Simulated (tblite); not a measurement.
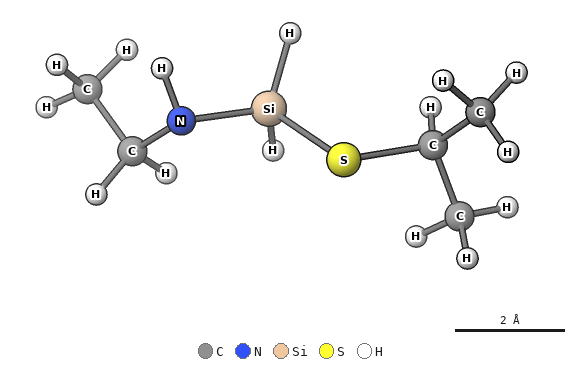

This is the input geometry for a relaxation of C$_{5}$H$_{15}$NSSi. Style: ball-and-stick. Shown at a tilt.

Method: tblite, GFN2-xTB geometry optimisation, gas phase.

```xyz
23

C    -4.1191    0.2876   -0.0569
C    -3.0564   -0.5908    0.5478
N    -2.0076    0.3064    1.0485
Si   -0.6559    0.3319   -0.1149
S     1.1245   -0.0474    1.0579
C     2.4962    0.0188   -0.1363
C     3.5257    0.9777    0.4051
C     3.0011   -1.3777   -0.3303
H    -3.6079    0.8556   -0.8647
H    -4.5035    0.9803    0.7430
H    -4.9861   -0.3022   -0.4287
H    -2.6012   -1.2233   -0.2357
H    -3.4863   -1.2116    1.3936
H    -2.4153    1.2805    1.0378
H    -0.4766    1.6146   -0.7736
H    -0.7905   -0.8076   -1.0282
H     2.1579    0.3853   -1.1310
H     2.9535    1.7233    1.0081
H     4.2655    0.5211    1.0850
H     3.9631    1.5303   -0.4331
H     3.6803   -1.3948   -1.1863
H     2.1070   -1.9875   -0.6315
H     3.4268   -1.8437    0.5804
```

**Where does the relaxation end?**

After 150 geometry steps the energy has fallen by 1.074 eV. The atom that moves furthest after the best rigid fit is H14 (1.43 Å). Largest moves by element: H 1.43 Å, N 0.71 Å, Si 0.59 Å, C 0.41 Å, S 0.32 Å. Near-neighbour distances that change, for instance: N3–Si4 1.784 → 1.703 Å, N3–H14 1.056 → 1.009 Å, C2–H13 1.134 → 1.095 Å, C1–H10 1.126 → 1.088 Å. Among the angles between lasting bonds that change: C2–N3–Si4 109.1° → 122.3°, Si4–N3–H14 105.8° → 118.6°, C1–C2–N3 106.5° → 113.2°. Among other motions, groups turn about C6–C7 by about 30°, S5–C6 by about 25°.

Step by step:

```csv
step,"E − E(0), eV"
0,0.0000
1,-0.2476
2,-0.3769
3,-0.4490
4,-0.5334
5,-0.5901
6,-0.6470
7,-0.6885
8,-0.7211
9,-0.7477
10,-0.7744
17,-0.8777
25,-0.9000
32,-0.9338
39,-0.9579
47,-0.9894
54,-1.0085
62,-1.0379
69,-1.0475
76,-1.0537
84,-1.0587
91,-1.0623
98,-1.0637
106,-1.0656
113,-1.0677
121,-1.0699
128,-1.0710
135,-1.0728
143,-1.0738
150,-1.0742
```

Final geometry:

```xyz
23

C    -4.0044    0.6744    0.0203
C    -3.2690   -0.6073    0.4011
N    -1.9253   -0.3739    0.8636
Si   -0.6049   -0.2459   -0.2047
S     1.0276    0.2534    1.0799
C     2.4128    0.2364   -0.1332
C     3.5103    1.1554    0.3792
C     2.9141   -1.1844   -0.3261
H    -3.4543    1.2017   -0.7551
H    -4.0981    1.3277    0.8853
H    -4.9995    0.4424   -0.3503
H    -3.2038   -1.2639   -0.4680
H    -3.8294   -1.1307    1.1834
H    -1.8982    0.1453    1.7285
H    -0.6454    0.7870   -1.2508
H    -0.4129   -1.5513   -0.8375
H     2.0082    0.6259   -1.0706
H     3.1269    2.1627    0.5199
H     3.8794    0.7932    1.3356
H     4.3361    1.1874   -0.3294
H     3.7494   -1.1946   -1.0250
H     2.1263   -1.8246   -0.7163
H     3.2495   -1.5895    0.6260
```

The end point in the same view:

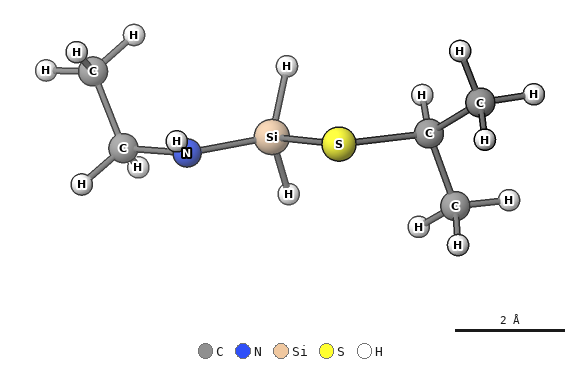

The GFN2-xTB geometry optimisation behind this (23 atoms in its input) took 1.6 s (wall time) on one thread of Arm Neoverse V1, with a peak memory of 0.18 GiB. The host was shared, so the time is rough.
